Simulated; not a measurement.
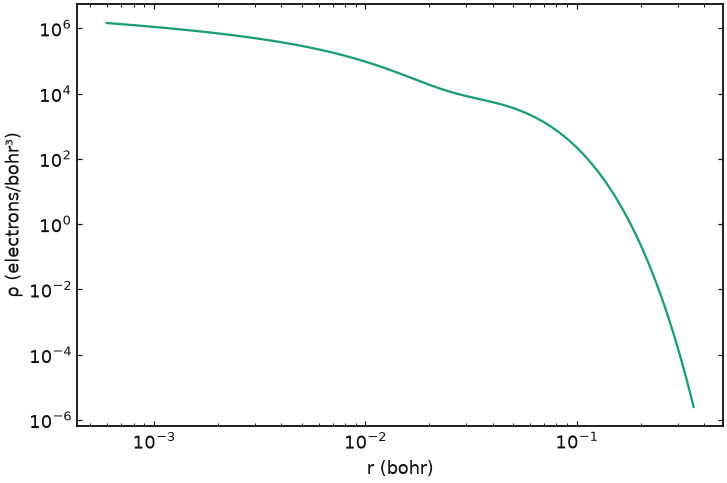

The Po⁷⁵⁺ ion; electrons: [He] 2s2 2p5 (2p1/2: 2, 2p3/2: 3). Theory: Dirac Kohn-Sham, PBEsol, spin-unpolarised, spherical densities, finite nucleus (computed with the in-house radial solver).

The plot shows the electron density ρ(r) on a logarithmic scale.

Q: Read the plot.

Answer: The density falls from 1.4×10⁶ electrons/bohr³ at the inner end (r = 0.00060 bohr) to 0.001 at r = 0.275 bohr, a common measure of the size of an atom or ion. The steps in the slope mark the shells; the radial density has its minima at 0.024 bohr.

Cost: the run behind this took 0.05 s on one thread (processor not recorded).
